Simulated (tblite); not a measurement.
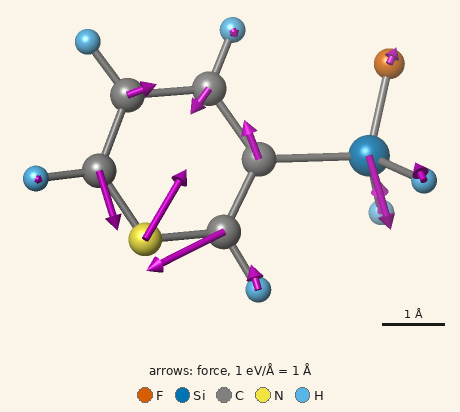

Starting geometry of C5H6FNSi with the computed forces as purple arrows. Style: ball-and-stick. Shown at a tilt.

These are results of GFN2-xTB geometry optimisation, gas phase in tblite, not measurements. 

Q: Is this structure relaxed? If not, where do the atoms go?

A: It isn't relaxed: the largest force vector, on a C atom, is 1.53 eV/Å. The final displacements follow the starting forces only in part (cosine between the two patterns 0.39). The atom that moves furthest after the best rigid fit is an H atom (0.089 Å). Largest moves by element: H 0.089 Å, Si 0.049 Å, C 0.045 Å, F 0.029 Å, N 0.024 Å. Near-neighbour distances that change, for instance: H–Si 1.494 → 1.455 Å, C–N 1.349 → 1.319 Å, F–Si 1.595 → 1.612 Å, C–Si 1.869 → 1.881 Å. Among the angles between lasting bonds that change: H–Si–H 109.2° → 115.0°, F–Si–H 110.0° → 105.1°, F–Si–H 109.3° → 105.1°. The energy falls by 2.19 kcal/mol in 31 geometry steps. Cost: 0.3 s on 1 thread of Arm Neoverse N1, with other jobs on the host.
